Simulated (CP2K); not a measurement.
# NEXAFS of hexafluoroethane from linear-response TDDFT, part 2 of 2

Wanted: line positions and strengths at the F K edge of hexafluoroethane.

CP2K 2026.2; core excitations of hexafluoroethane by linear-response TDDFT with core-valence separation.

So far. Step 4 (GW2X correction, F K edge): Against PBEh(45%) in aug-cc-pVDZ, the leading line moves by +6.65 eV, to 691.02 eV. Step 5 (Another functional, F K edge): Against PBEh(45%) in aug-cc-pVDZ, the leading line moves by +6.38 eV, to 690.75 eV; the strength of F1's goes from 0.0377 to 0.0471. The next line of F1 over the strength cut lies 3.32 eV higher, against 1.96.

## (6) GW2X on another functional, F K edge

Level of this step: core excitations by linear-response TDDFT with core-valence separation, all-electron GAPW, PBEh(60%), GW2X correction of the core level (CP2K).

Changed: functional from PBEh(45%) to PBEh(60%) and GW2X switched on. The orbitals of the earlier run with this functional and basis are copied in, so most of the SCF is skipped.

Contents of run.inp:

```
&GLOBAL
  PROJECT mol
  RUN_TYPE ENERGY
  PRINT_LEVEL LOW
  PREFERRED_DIAG_LIBRARY SCALAPACK
&END GLOBAL
&FORCE_EVAL
  &DFT
    BASIS_SET_FILE_NAME EMSL_BASIS_SETS
    POTENTIAL_FILE_NAME POTENTIAL
    AUTO_BASIS RI_XAS MEDIUM
    CHARGE 0
    &MGRID
      CUTOFF 300
      REL_CUTOFF 50
      NGRIDS 5
    &END MGRID
    &QS
      METHOD GAPW
    &END QS
    &POISSON
      PERIODIC NONE
      PSOLVER WAVELET
    &END POISSON
    &SCF
      SCF_GUESS RESTART
      EPS_SCF 1.0E-07
      MAX_SCF 60
    &END SCF
    &XC
      &XC_FUNCTIONAL
        &HYB_GGA_XC_PBEH
          _BETA 0.60
        &END HYB_GGA_XC_PBEH
      &END XC_FUNCTIONAL
      &HF
        FRACTION 0.6
        &MEMORY
          MAX_MEMORY 3600
        &END MEMORY
      &END HF
    &END XC
    &XAS_TDP
      &DONOR_STATES
        DEFINE_EXCITED BY_INDEX
        ATOM_LIST 1
        STATE_TYPES 1s
        N_SEARCH 8
        LOCALIZE
      &END DONOR_STATES
      TAMM_DANCOFF T
      N_EXCITED 30
      GRID F 150 200
      &KERNEL
        RI_REGION 3
        &XC_FUNCTIONAL
          &HYB_GGA_XC_PBEH
            _BETA 0.60
          &END HYB_GGA_XC_PBEH
        &END XC_FUNCTIONAL
        &EXACT_EXCHANGE
          FRACTION 0.6
        &END EXACT_EXCHANGE
      &END KERNEL
      &GW2X
      &END GW2X
    &END XAS_TDP
    &LOCALIZE
    &END LOCALIZE
  &END DFT
  &SUBSYS
    &CELL
      ABC 11 11 11
      PERIODIC NONE
    &END CELL
    &TOPOLOGY
      &CENTER_COORDINATES
      &END CENTER_COORDINATES
    &END TOPOLOGY
    &COORD
      F     1.421683   -0.303968   -1.030365
      C     0.769024   -0.075234    0.131873
      F     1.237293    1.058599    0.705782
      F     1.023297   -1.111649    0.963661
      C    -0.768519    0.073474   -0.136161
      F    -1.008252    1.106943   -0.982095
      F    -1.259693   -1.066586   -0.674908
      F    -1.414833    0.318421    1.022214
    &END COORD
    &KIND F
      BASIS_SET aug-cc-pVDZ
      POTENTIAL ALL
    &END KIND
    &KIND C
      BASIS_SET aug-cc-pVDZ
      POTENTIAL ALL
    &END KIND
  &END SUBSYS
&END FORCE_EVAL
```

Run with:

```bash
$ OMP_NUM_THREADS=2 cp2k.psmp -i run.inp -o run.out
```

Numbers of over 12 decimals in the logs are rounded to 6 here.

The program printed:

```text
 [... SCF ...]
 Total energy:                                              -674.732808
 [...]
  # Start of calculations for donor state of type 1s for atom   1 of kind F
    The following localized MO(s) have been associated with the donor state(s)
    based on the overlap with the components of a minimal STO basis:
                                             Spin   MO index     overlap(sum)
                                                1          2          0.99803
[...]
4                        0.000013
      Final GW2X shift for this donor MO (eV):  -1.703763
    Calculations done:
    First singlet XAS excitation energy (eV):                689.047415
    Ionization potentials for XPS (GW2X):                    694.644852
  !===========================================================================!
  !     End of TDDFPT driven X-rays absorption spectroscopy calculations      !
  !===========================================================================!
 ENERGY| Total FORCE_EVAL ( QS ) energy [hartree]           -672.441967
```

The job ended after 17 s (2 threads of Arm Neoverse V2, shared host; peak memory 1.8 GiB).

The closing ENERGY line (-672.442 Ha) differs from the SCF total energy (-674.733 Ha); it is printed after the GW2X step and isn't used here.

Against PBEh(45%) in aug-cc-pVDZ, the leading line moves by +4.68 eV, to 689.05 eV. The next line of F1 over the strength cut lies 3.31 eV higher, against 1.96.

```tsv
atom	GW2X shift (eV)	core ionisation energy (eV)	leading line (eV)	term value (eV)
F1	-1.70	694.64	689.05	5.59
```

## (7) Another basis, F K edge

Changed: basis from aug-cc-pVDZ to aug-pc-1.

Contents of run.inp:

```
&GLOBAL
  PROJECT mol
  RUN_TYPE ENERGY
  PRINT_LEVEL LOW
  PREFERRED_DIAG_LIBRARY SCALAPACK
&END GLOBAL
&FORCE_EVAL
  &DFT
    BASIS_SET_FILE_NAME EMSL_BASIS_SETS
    POTENTIAL_FILE_NAME POTENTIAL
    AUTO_BASIS RI_XAS MEDIUM
    CHARGE 0
    &MGRID
      CUTOFF 300
      REL_CUTOFF 50
      NGRIDS 5
    &END MGRID
    &QS
      METHOD GAPW
    &END QS
    &POISSON
      PERIODIC NONE
      PSOLVER WAVELET
    &END POISSON
    &SCF
      SCF_GUESS ATOMIC
      EPS_SCF 1.0E-07
      MAX_SCF 60
    &END SCF
    &XC
      &XC_FUNCTIONAL
        &HYB_GGA_XC_PBEH
          _BETA 0.45
        &END HYB_GGA_XC_PBEH
      &END XC_FUNCTIONAL
      &HF
        FRACTION 0.45
        &MEMORY
          MAX_MEMORY 3600
        &END MEMORY
      &END HF
    &END XC
    &XAS_TDP
      &DONOR_STATES
        DEFINE_EXCITED BY_INDEX
        ATOM_LIST 1
        STATE_TYPES 1s
        N_SEARCH 8
        LOCALIZE
      &END DONOR_STATES
      TAMM_DANCOFF T
      N_EXCITED 30
      GRID F 150 200
      &KERNEL
        RI_REGION 3
        &XC_FUNCTIONAL
          &HYB_GGA_XC_PBEH
            _BETA 0.45
          &END HYB_GGA_XC_PBEH
        &END XC_FUNCTIONAL
        &EXACT_EXCHANGE
          FRACTION 0.45
        &END EXACT_EXCHANGE
      &END KERNEL
    &END XAS_TDP
    &LOCALIZE
    &END LOCALIZE
  &END DFT
  &SUBSYS
    &CELL
      ABC 11 11 11
      PERIODIC NONE
    &END CELL
    &TOPOLOGY
      &CENTER_COORDINATES
      &END CENTER_COORDINATES
    &END TOPOLOGY
    &COORD
      F     1.421683   -0.303968   -1.030365
      C     0.769024   -0.075234    0.131873
      F     1.237293    1.058599    0.705782
      F     1.023297   -1.111649    0.963661
      C    -0.768519    0.073474   -0.136161
      F    -1.008252    1.106943   -0.982095
      F    -1.259693   -1.066586   -0.674908
      F    -1.414833    0.318421    1.022214
    &END COORD
    &KIND F
      BASIS_SET aug-pc-1
      POTENTIAL ALL
    &END KIND
    &KIND C
      BASIS_SET aug-pc-1
      POTENTIAL ALL
    &END KIND
  &END SUBSYS
&END FORCE_EVAL
```

The program printed:

```text
 [... SCF ...]
 Total energy:                                              -674.525033
 [...]
  # Start of calculations for donor state of type 1s for atom   1 of kind F
    The following localized MO(s) have been associated with the donor state(s)
    based on the overlap with the components of a minimal STO basis:
                                             Spin   MO index     overlap(sum)
                                                1          2          0.99722
    The next best overlap for spin 1 is 0.00000 for MO with index    1
    Mulliken population analysis retricted to the associated MO(s) yields:
                                                  Spin  MO index     charge
                                                     1         2      0.997
    Calculations done:
    First singlet XAS excitation energy (eV):                683.614376
  !===========================================================================!
  !     End of TDDFPT driven X-rays absorption spectroscopy calculations      !
  !===========================================================================!
 ENERGY| Total FORCE_EVAL ( QS ) energy [hartree]           -674.525033
```

It took 35 s on 2 threads; peak memory 1.7 GiB; 64 s of CPU time.

Against PBEh(45%) in aug-cc-pVDZ, the leading line moves by -0.76 eV, to 683.61 eV.

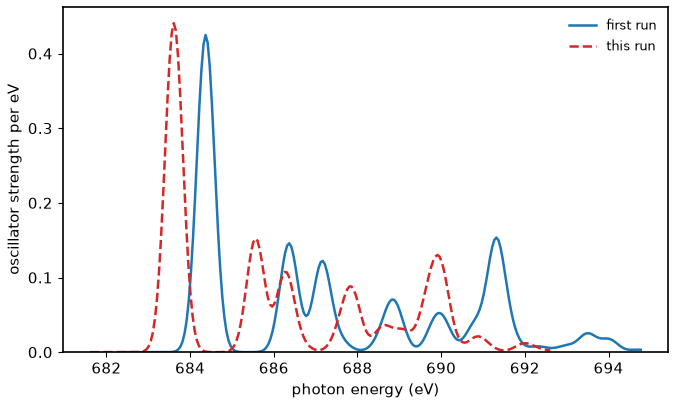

This run beside the first.

## (8) Full TDDFT, F K edge

Changed: the Tamm–Dancoff approximation dropped. The orbitals of the earlier run with this functional and basis are copied in, so most of the SCF is skipped.

Contents of run.inp:

```
&GLOBAL
  PROJECT mol
  RUN_TYPE ENERGY
  PRINT_LEVEL LOW
  PREFERRED_DIAG_LIBRARY SCALAPACK
&END GLOBAL
&FORCE_EVAL
  &DFT
    BASIS_SET_FILE_NAME EMSL_BASIS_SETS
    POTENTIAL_FILE_NAME POTENTIAL
    AUTO_BASIS RI_XAS MEDIUM
    CHARGE 0
    &MGRID
      CUTOFF 300
      REL_CUTOFF 50
      NGRIDS 5
    &END MGRID
    &QS
      METHOD GAPW
    &END QS
    &POISSON
      PERIODIC NONE
      PSOLVER WAVELET
    &END POISSON
    &SCF
      SCF_GUESS RESTART
      EPS_SCF 1.0E-07
      MAX_SCF 60
    &END SCF
    &XC
      &XC_FUNCTIONAL
        &HYB_GGA_XC_PBEH
          _BETA 0.45
        &END HYB_GGA_XC_PBEH
      &END XC_FUNCTIONAL
      &HF
        FRACTION 0.45
        &MEMORY
          MAX_MEMORY 3600
        &END MEMORY
      &END HF
    &END XC
    &XAS_TDP
      &DONOR_STATES
        DEFINE_EXCITED BY_INDEX
        ATOM_LIST 1
        STATE_TYPES 1s
        N_SEARCH 8
        LOCALIZE
      &END DONOR_STATES
      TAMM_DANCOFF F
      N_EXCITED 30
      GRID F 150 200
      &KERNEL
        RI_REGION 3
        &XC_FUNCTIONAL
          &HYB_GGA_XC_PBEH
            _BETA 0.45
          &END HYB_GGA_XC_PBEH
        &END XC_FUNCTIONAL
        &EXACT_EXCHANGE
          FRACTION 0.45
        &END EXACT_EXCHANGE
      &END KERNEL
    &END XAS_TDP
    &LOCALIZE
    &END LOCALIZE
  &END DFT
  &SUBSYS
    &CELL
      ABC 11 11 11
      PERIODIC NONE
    &END CELL
    &TOPOLOGY
      &CENTER_COORDINATES
      &END CENTER_COORDINATES
    &END TOPOLOGY
    &COORD
      F     1.421683   -0.303968   -1.030365
      C     0.769024   -0.075234    0.131873
      F     1.237293    1.058599    0.705782
      F     1.023297   -1.111649    0.963661
      C    -0.768519    0.073474   -0.136161
      F    -1.008252    1.106943   -0.982095
      F    -1.259693   -1.066586   -0.674908
      F    -1.414833    0.318421    1.022214
    &END COORD
    &KIND F
      BASIS_SET aug-cc-pVDZ
      POTENTIAL ALL
    &END KIND
    &KIND C
      BASIS_SET aug-cc-pVDZ
      POTENTIAL ALL
    &END KIND
  &END SUBSYS
&END FORCE_EVAL
```

The program printed:

```text
 [... SCF ...]
 Total energy:                                              -674.725125
 [...]
  # Start of calculations for donor state of type 1s for atom   1 of kind F
    The following localized MO(s) have been associated with the donor state(s)
    based on the overlap with the components of a minimal STO basis:
                                             Spin   MO index     overlap(sum)
                                                1          2          0.99781
    The next best overlap for spin 1 is 0.00000 for MO with index    1
    Mulliken population analysis retricted to the associated MO(s) yields:
                                                  Spin  MO index     charge
                                                     1         2      0.998
    Calculations done:
    First singlet XAS excitation energy (eV):                684.370943
  !===========================================================================!
  !     End of TDDFPT driven X-rays absorption spectroscopy calculations      !
  !===========================================================================!
 ENERGY| Total FORCE_EVAL ( QS ) energy [hartree]           -674.725125
```

It took 16 s on 2 threads; peak memory 1.6 GiB; 28 s of CPU time.

Against PBEh(45%) in aug-cc-pVDZ, the leading lines stay where they were.

## (9) A changed run, F K edge

In this try the input is made faulty on purpose, to show what that does.

Contents of run.inp:

```
&GLOBAL
  PROJECT mol
  RUN_TYPE ENERGY
  PRINT_LEVEL LOW
  PREFERRED_DIAG_LIBRARY SCALAPACK
&END GLOBAL
&FORCE_EVAL
  &DFT
    BASIS_SET_FILE_NAME EMSL_BASIS_SETS
    POTENTIAL_FILE_NAME POTENTIAL
    AUTO_BASIS RI_XAS MEDIUM
    CHARGE 0
    &MGRID
      CUTOFF 300
      REL_CUTOFF 50
      NGRIDS 5
    &END MGRID
    &QS
      METHOD GAPW
    &END QS
    &POISSON
      PERIODIC NONE
      PSOLVER WAVELET
    &END POISSON
    &SCF
      SCF_GUESS RESTART
      EPS_SCF 1.0E-07
      MAX_SCF 60
    &END SCF
    &XC
      &XC_FUNCTIONAL
        &HYB_GGA_XC_PBEH
          _BETA 0.45
        &END HYB_GGA_XC_PBEH
      &END XC_FUNCTIONAL
      &HF
        FRACTION 0.45
        &MEMORY
          MAX_MEMORY 3600
        &END MEMORY
      &END HF
    &END XC
    &XAS_TDP
      &DONOR_STATES
        DEFINE_EXCITED BY_INDEX
        ATOM_LIST 1
        STATE_TYPES 1s
        N_SEARCH 8
      &END DONOR_STATES
      TAMM_DANCOFF T
      N_EXCITED 30
      GRID F 150 200
      &KERNEL
        RI_REGION 3
        &XC_FUNCTIONAL
          &HYB_GGA_XC_PBEH
            _BETA 0.45
          &END HYB_GGA_XC_PBEH
        &END XC_FUNCTIONAL
        &EXACT_EXCHANGE
          FRACTION 0.45
        &END EXACT_EXCHANGE
      &END KERNEL
    &END XAS_TDP
  &END DFT
  &SUBSYS
    &CELL
      ABC 11 11 11
      PERIODIC NONE
    &END CELL
    &TOPOLOGY
      &CENTER_COORDINATES
      &END CENTER_COORDINATES
    &END TOPOLOGY
    &COORD
      F     1.421683   -0.303968   -1.030365
      C     0.769024   -0.075234    0.131873
      F     1.237293    1.058599    0.705782
      F     1.023297   -1.111649    0.963661
      C    -0.768519    0.073474   -0.136161
      F    -1.008252    1.106943   -0.982095
      F    -1.259693   -1.066586   -0.674908
      F    -1.414833    0.318421    1.022214
    &END COORD
    &KIND F
      BASIS_SET aug-cc-pVDZ
      POTENTIAL ALL
    &END KIND
    &KIND C
      BASIS_SET aug-cc-pVDZ
      POTENTIAL ALL
    &END KIND
  &END SUBSYS
&END FORCE_EVAL
```

The program printed:

```text
 [... SCF ...]
 Total energy:                                              -674.725125
 [...]
  # Start of calculations for donor state of type 1s for atom   1 of kind F
    The following canonical MO(s) have been associated with the donor state(s)
    based on the overlap with the components of a minimal STO basis:
                                             Spin   MO index     overlap(sum)
                                                1          2          0.99624
    The next best overlap for spin 1 is 0.00000 for MO with index    1
    Mulliken population analysis retricted to the associated MO(s) yields:
                                                  Spin  MO index     charge
                                                     1         2      0.995
    Calculations done:
    First singlet XAS excitation energy (eV):                684.396480
  !===========================================================================!
  !     End of TDDFPT driven X-rays absorption spectroscopy calculations      !
  !===========================================================================!
 ENERGY| Total FORCE_EVAL ( QS ) energy [hartree]           -674.725125
```

The job ended after 16 s (2 threads; peak memory 1.6 GiB).

The input has a fault: the core orbitals of equivalent atoms are not localised. Against PBEh(45%) in aug-cc-pVDZ, the leading line moves by +0.03 eV, to 684.40 eV.

The donor orbital has only 100 % of its charge on the excited atom.

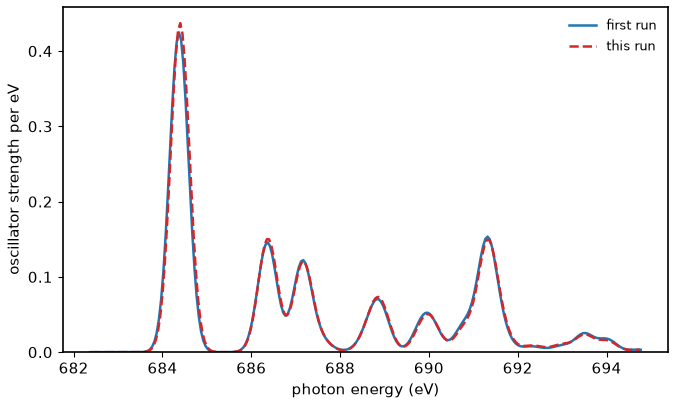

This run beside the first.

## (10) The F K edge level by level

```tsv
level	exact exchange (%)	F1 (eV)
PBEh(45%)	45	684.37
PBEh(60%)	60	690.75
PBEh(45%) + GW2X	45	691.02
PBEh(60%) + GW2X	60	689.05
```

Leading lines.

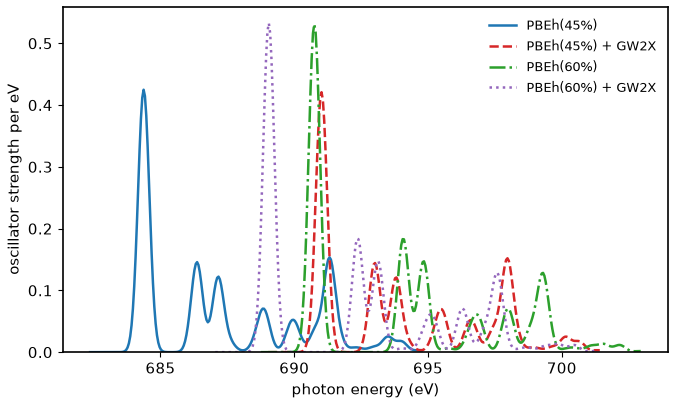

The spectrum at each level.

## (11) Summary of results

* F 1s ionisation energy, PBEh(45%) + GW2X: F1 694.58 eV
* F K edge, leading lines, PBEh(45%) + GW2X: F1 691.02 eV

What this shows: With GW2X the ionisation energy of F1 follows the functional less (694.58 and 694.64 eV) than the term value does (3.56 and 5.59 eV). At the F K edge the leading line of F1 moves from 684.4 eV (PBEh(45%)) to 690.8 eV (PBEh(60%)); with GW2X it lies at 691.0 eV (PBEh(45%)) and 689.0 eV (PBEh(60%)). Lines are vertical, at one geometry, with no vibrational structure. GW2X ionisation energies and lines can be off by 1 to 2 eV either way, and a good line position may hide errors that cancel. These values hold no scalar relativity, about 0.7 eV for F 1s. Rydberg lines, and the discretised continuum above threshold, depend on the basis and the box.

[Banner, clock and machine lines of the logs are left out without a mark of their own.]

[Logs are printed without paths, hosts, clocks, repeated set-up lines and the standing remarks that a program may print on its own settings, such as how far it seeks lower states.]

[Hosts, paths, dates, database ids (printed as entryN), source tags and the programs' standing remarks are cut or masked in the printed files.]
